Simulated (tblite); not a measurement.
## Geometry relaxation of C₇H₉OPSi (part 1 of 2)

- system: C₇H₉OPSi, SMILES Cc1pccc(C=O)c1[SiH3]
- method: GFN2-xTB geometry optimisation, gas phase (tblite 0.8.0)

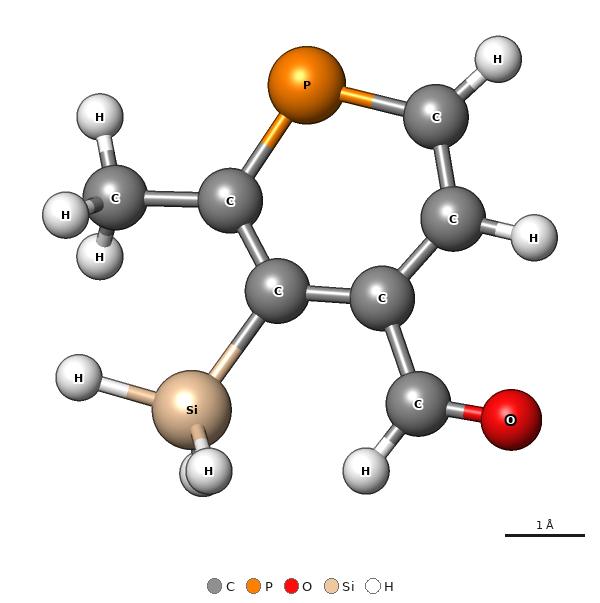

*The input geometry (ball-and-stick view, seen at a tilt).*

Bond lengths as drawn: C–C 1.35 to 1.51 Å, C–H 1.08 to 1.11 Å, C–O 1.25 Å, C–P 1.76 Å, C–Si 1.86 Å and H–Si 1.47 to 1.49 Å.

**The input**
```
{"job": {"kind": "relax", "xc": "GFN2-xTB", "basis": "xTB"}, "charge": 0, "multiplicity": 1}
C      2.506300    -0.348900     0.452900
C      1.075200    -0.749400     0.192600
P      0.627800    -2.449700     0.149000
C     -1.102800    -2.557000    -0.174200
C     -1.772800    -1.375400    -0.299300
C     -1.239000    -0.134400    -0.231500
C     -2.149900     1.014500    -0.417900
O     -3.373100     0.857200    -0.630900
C      0.087000     0.173900     0.006800
Si     0.624100     1.954600     0.080800
H      2.872000     0.301900    -0.367800
H      2.567300     0.196600     1.419500
H      3.073400    -1.281700     0.526200
H     -1.624100    -3.496800    -0.249100
H     -2.856500    -1.454000    -0.500100
H     -1.805200     2.036400    -0.355000
H      1.912100     2.063800     0.818200
H     -0.325100     2.775000     0.839800
H      0.893600     2.482700    -1.267500
```

The first line tells a small driver script what to run in tblite; the rest is the geometry in Å.

Run on 1 CPU thread, shared host.

Command:
```bash
OMP_NUM_THREADS=1 python <driver script> task.json out
```

**Log**
```
step      E/eV     max force
  0    -756.78956    3.779
  1    -757.00305    4.077
  2    -757.15053    1.084
  3    -757.23111    0.943
  4    -757.28873    0.568
  5    -757.31653    0.394
  6    -757.33977    0.283
  7    -757.35478    0.266
  8    -757.36572    0.241
  9    -757.37583    0.235
 10    -757.38522    0.215
 11    -757.39107    0.185
 12    -757.39511    0.162
 13    -757.39922    0.146
 14    -757.40314    0.146
 15    -757.40580    0.112
 16    -757.40732    0.104
 17    -757.40860    0.106
 18    -757.41017    0.130
 19    -757.41164    0.095
 20    -757.41256    0.069
 21    -757.41314    0.060
 22    -757.41376    0.090
 23    -757.41448    0.096
 24    -757.41508    0.061
 25    -757.41550    0.040
 26    -757.41591    0.046
 27    -757.41645    0.068
 28    -757.41710    0.062
 29    -757.41768    0.053
 30    -757.41814    0.047
 31    -757.41862    0.062
 32    -757.41924    0.077
 33    -757.41996    0.062
 34    -757.42068    0.064
 35    -757.42143    0.059
 36    -757.42230    0.092
 37    -757.42319    0.084
 38    -757.42387    0.068
 39    -757.42436    0.046
 40    -757.42491    0.072
 41    -757.42571    0.103
 42    -757.42660    0.088
 43    -757.42715    0.049
 44    -757.42735    0.025
 45    -757.42745    0.030
 46    -757.42757    0.036
 47    -757.42768    0.025
 48    -757.42775    0.017
 49    -757.42778    0.014
 50    -757.42782    0.018
 51    -757.42787    0.021
 52    -757.42794    0.020
 53    -757.42801    0.021
 54    -757.42805    0.016
 55    -757.42808    0.017
 56    -757.42811    0.014
 57    -757.42813    0.010
 58    -757.42815    0.012
 59    -757.42818    0.012
 60    -757.42821    0.016
 61    -757.42825    0.014
 62    -757.42828    0.010
```

**Trajectory as extended XYZ (Å, eV, eV/Å), 12 of the 63 frames kept, from step=0 to step=62**
```
19
Properties=species:S:1:pos:R:3:forces:R:3 step=0 energy=-756.78956
C     2.5063   -0.3489    0.4529   -0.3280  -0.4180   0.0960
C     1.0752   -0.7494    0.1926   -0.3730  -0.7730   0.0040
P     0.6278   -2.4497    0.1490    0.5600  -1.3940   0.0790
C    -1.1028   -2.5570   -0.1742    1.3740   0.8580   0.3290
C    -1.7728   -1.3754   -0.2993   -2.2260  -1.7250  -0.4800
C    -1.2390   -0.1344   -0.2315   -0.3230   2.5180  -0.0650
C    -2.1499    1.0145   -0.4179   -3.4440  -1.4630  -0.5270
O    -3.3731    0.8572   -0.6309    2.4280   0.3130   0.3780
C     0.0870    0.1739    0.0068    0.5610   0.8880   0.0300
Si    0.6241    1.9546    0.0808    0.7090   1.3540   0.2550
H     2.8720    0.3019   -0.3678   -0.0520  -0.5580   0.5820
H     2.5673    0.1966    1.4195    0.1260  -0.4600  -0.6730
H     3.0734   -1.2817    0.5262    0.2550   0.3320  -0.0800
H    -1.6241   -3.4968   -0.2491    0.2750  -0.0760   0.0400
H    -2.8565   -1.4540   -0.5001    0.4550   0.3040   0.1020
H    -1.8052    2.0364   -0.3550    0.4630   0.1420  -0.0680
H     1.9121    2.0638    0.8182   -0.5100   0.2310  -0.1500
H    -0.3251    2.7750    0.8398    0.2020   0.0420   0.0380
H     0.8936    2.4827   -1.2675   -0.1530  -0.1150   0.1110
19
Properties=species:S:1:pos:R:3:forces:R:3 step=6 energy=-757.33977
C     2.4592   -0.4192    0.4485    0.1860  -0.0210   0.0280
C     1.0227   -0.8000    0.1902    0.1290   0.1070   0.0110
P     0.6765   -2.5255    0.1543   -0.0580   0.2740  -0.0120
C    -1.0359   -2.5079   -0.1544   -0.0190   0.0430  -0.0240
C    -1.7905   -1.3734   -0.3105    0.0300   0.0160   0.0450
C    -1.2667   -0.0782   -0.2336   -0.0830  -0.0280  -0.0120
C    -2.2372    0.9972   -0.4312    0.2820  -0.0110  -0.0140
O    -3.4134    0.8534   -0.6426   -0.2310   0.0090  -0.0340
C     0.0881    0.2132    0.0058   -0.0320  -0.0030   0.0480
Si    0.6557    2.0378    0.0927   -0.0240  -0.1620   0.0700
H     2.8568    0.2345   -0.3273   -0.1180  -0.1130  -0.1800
H     2.5676    0.1419    1.3765   -0.1400  -0.1790   0.1100
H     3.1163   -1.2815    0.5167   -0.1060  -0.2380  -0.0420
H    -1.5399   -3.4619   -0.2354    0.0870  -0.0910   0.0230
H    -2.8618   -1.4414   -0.5004    0.2520  -0.0480   0.0330
H    -1.7824    2.0036   -0.3761   -0.1800   0.0470  -0.1250
H     1.9092    2.1162    0.8354   -0.0050   0.2080   0.0220
H    -0.3116    2.8122    0.8652    0.0940   0.1360   0.0330
H     0.8775    2.4883   -1.2814   -0.0640   0.0550   0.0180
19
Properties=species:S:1:pos:R:3:forces:R:3 step=11 energy=-757.39107
C     2.4700   -0.4470    0.4469   -0.1290  -0.0100  -0.0300
C     1.0254   -0.7833    0.1917   -0.0950  -0.0410   0.0040
P     0.6884   -2.4999    0.1539    0.0030  -0.0750  -0.0160
C    -1.0184   -2.5008   -0.1516    0.0290  -0.0580   0.0280
C    -1.7750   -1.3693   -0.3025   -0.0130  -0.0370  -0.0210
C    -1.2702   -0.0684   -0.2310    0.0460   0.0240   0.0270
C    -2.2495    0.9978   -0.4472   -0.0880  -0.0010  -0.0070
O    -3.4325    0.8503   -0.6464    0.1620  -0.0870   0.0200
C     0.0852    0.2268    0.0189   -0.0030   0.0210   0.0170
Si    0.6569    2.0437    0.1097   -0.0380   0.0540  -0.0020
H     2.8366    0.1902   -0.3560    0.1380   0.0150   0.0860
H     2.5474    0.0843    1.3940    0.1650   0.0010  -0.0360
H     3.0942   -1.3404    0.5016   -0.1360   0.0080  -0.0410
H    -1.4950   -3.4705   -0.2259   -0.0240   0.0130  -0.0030
H    -2.8361   -1.4543   -0.4982   -0.0270  -0.0230  -0.0040
H    -1.8170    2.0128   -0.4182    0.0050   0.0670  -0.0780
H     1.9084    2.1827    0.8440    0.0960   0.0270   0.0130
H    -0.2816    2.8548    0.8768   -0.0540   0.0740   0.0270
H     0.8529    2.4999   -1.2679   -0.0370   0.0260   0.0160
19
Properties=species:S:1:pos:R:3:forces:R:3 step=17 energy=-757.40860
C     2.4615   -0.4574    0.4429    0.0400  -0.0220   0.0070
C     1.0148   -0.7785    0.1956    0.0240   0.0290   0.0160
P     0.6912   -2.5001    0.1492    0.0230   0.0090   0.0020
C    -1.0145   -2.5055   -0.1467    0.0090  -0.0040   0.0020
C    -1.7671   -1.3708   -0.3001   -0.0130   0.0080   0.0120
C    -1.2688   -0.0652   -0.2239    0.0350   0.0150   0.0110
C    -2.2475    0.9972   -0.4555   -0.0960  -0.0310  -0.0330
O    -3.4272    0.8238   -0.6467   -0.0090   0.0090  -0.0010
C     0.0817    0.2371    0.0323    0.0400   0.0480   0.0250
Si    0.6539    2.0605    0.1284   -0.0140   0.0550  -0.0080
H     2.8622    0.1767   -0.3455    0.0140   0.0060  -0.0060
H     2.5828    0.0608    1.3919    0.0340   0.0010   0.0230
H     3.0465   -1.3742    0.4812    0.0450  -0.0420  -0.0130
H    -1.4911   -3.4750   -0.2235   -0.0380   0.0270  -0.0040
H    -2.8258   -1.4651   -0.4980   -0.0680   0.0250  -0.0160
H    -1.8321    2.0238   -0.4612    0.0360  -0.0660  -0.0350
H     1.9240    2.2153    0.8420   -0.0350  -0.0330  -0.0380
H    -0.2837    2.8911    0.8872    0.0050  -0.0340  -0.0130
H     0.8295    2.5146   -1.2569   -0.0320   0.0010   0.0670
19
Properties=species:S:1:pos:R:3:forces:R:3 step=23 energy=-757.41448
C     2.4730   -0.4655    0.4446    0.0300   0.0080   0.0070
C     1.0187   -0.7680    0.2045    0.0240  -0.0150  -0.0020
P     0.6931   -2.4912    0.1475   -0.0410   0.0040   0.0080
C    -1.0148   -2.5022   -0.1432   -0.0300   0.0170  -0.0040
C    -1.7692   -1.3683   -0.2954    0.0020   0.0350   0.0120
C    -1.2672   -0.0640   -0.2171   -0.0290  -0.0090  -0.0050
C    -2.2547    0.9873   -0.4658    0.0930   0.0230  -0.0040
O    -3.4343    0.8125   -0.6484   -0.0280   0.0020   0.0000
C     0.0831    0.2468    0.0433   -0.0220  -0.0370  -0.0060
Si    0.6438    2.0726    0.1366    0.0100  -0.0280   0.0260
H     2.8798    0.1690   -0.3415   -0.0170  -0.0020  -0.0020
H     2.6147    0.0444    1.3966   -0.0030  -0.0150  -0.0010
H     3.0458   -1.3927    0.4691    0.0080   0.0120  -0.0040
H    -1.5012   -3.4662   -0.2237    0.0270  -0.0160   0.0050
H    -2.8310   -1.4552   -0.4998    0.0560   0.0020   0.0180
H    -1.8280    2.0082   -0.4977   -0.0160   0.0140  -0.0350
H     1.9243    2.2139    0.8309   -0.0230  -0.0170  -0.0050
H    -0.2931    2.8983    0.8953   -0.0210  -0.0090   0.0300
H     0.8074    2.5296   -1.2432   -0.0200   0.0330  -0.0390
19
Properties=species:S:1:pos:R:3:forces:R:3 step=28 energy=-757.41710
C     2.4818   -0.4696    0.4454   -0.0350  -0.0180  -0.0120
C     1.0241   -0.7688    0.2093   -0.0230  -0.0020   0.0060
P     0.6871   -2.4899    0.1520    0.0460  -0.0130   0.0160
C    -1.0198   -2.4976   -0.1398    0.0380  -0.0190   0.0200
C    -1.7707   -1.3621   -0.2888    0.0040  -0.0340  -0.0060
C    -1.2654   -0.0609   -0.2135    0.0360   0.0100  -0.0070
C    -2.2483    0.9902   -0.4761   -0.0610  -0.0030  -0.0090
O    -3.4306    0.8111   -0.6466    0.0450   0.0270   0.0070
C     0.0857    0.2442    0.0468    0.0300   0.0220  -0.0180
Si    0.6339    2.0733    0.1397   -0.0180   0.0110  -0.0290
H     2.8835    0.1656   -0.3423   -0.0110   0.0240   0.0190
H     2.6315    0.0296    1.4017   -0.0180   0.0210  -0.0180
H     3.0543   -1.3966    0.4613   -0.0040  -0.0190  -0.0130
H    -1.4974   -3.4660   -0.2219   -0.0200   0.0150   0.0020
H    -2.8292   -1.4474   -0.4954   -0.0460  -0.0020   0.0040
H    -1.8271    2.0111   -0.5349    0.0300   0.0130  -0.0240
H     1.9169    2.2037    0.8251    0.0240   0.0060   0.0160
H    -0.3038    2.8909    0.9110    0.0080  -0.0390   0.0060
H     0.7836    2.5485   -1.2403   -0.0250  -0.0030   0.0380
```

Time and hardware: the GFN2-xTB geometry optimisation behind this (19 atoms in its input) needed 0.77 s (wall time) on one thread of Intel Xeon Platinum 8488C, with a peak memory of 0.18 GiB. The machine was shared, so the time is rough.
